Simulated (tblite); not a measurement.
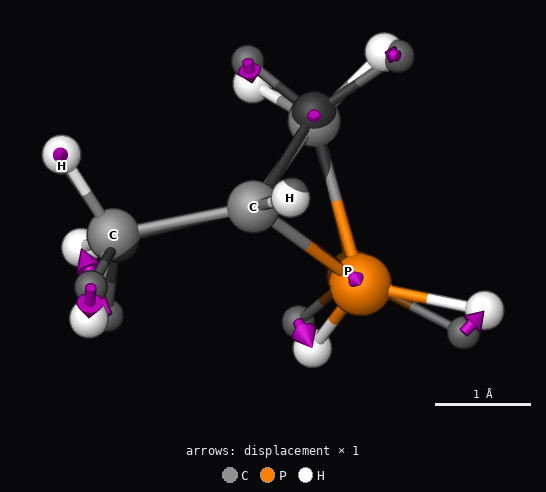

A relaxation of C$_{3}$H$_{8}$P (charge +1). The starting structure is drawn faded, the final one solid; purple arrows show the displacements, at their true length. The two geometries are superimposed by the best rigid fit.

Style: ball-and-stick. Shown at a tilt.

The calculation used GFN2-xTB geometry optimisation, gas phase (tblite 0.8.0). 

Which element moves most?

Answer. Hydrogen: up to 0.80 Å, against 0.17 Å for phosphorus.

What happened in the run?

Answer. The largest move after the best rigid fit is that of an H atom, 0.80 Å. By element the largest moves are H 0.80 Å, P 0.17 Å, C 0.12 Å. Near-neighbour distances that change, for instance: H–P 1.417 → 1.369 Å, C–H 1.121 → 1.085 Å, C–C 1.494 → 1.530 Å, H–P 1.396 → 1.369 Å. Bond angles that change, for instance: C–P–H 113.5° → 122.1°, P–C–H 121.5° → 114.2°, C–P–H 122.5° → 115.7°. Groups turn about C–C by about 40°. After 69 geometry steps the energy has fallen by 45.7 kJ/mol.

Time and hardware: the GFN2-xTB geometry optimisation behind this (12 atoms in its input) took 0.25 s of wall time on one thread of Arm Neoverse V1, with a peak memory of 0.17 GiB. The host was shared with other jobs, which can slow a run.
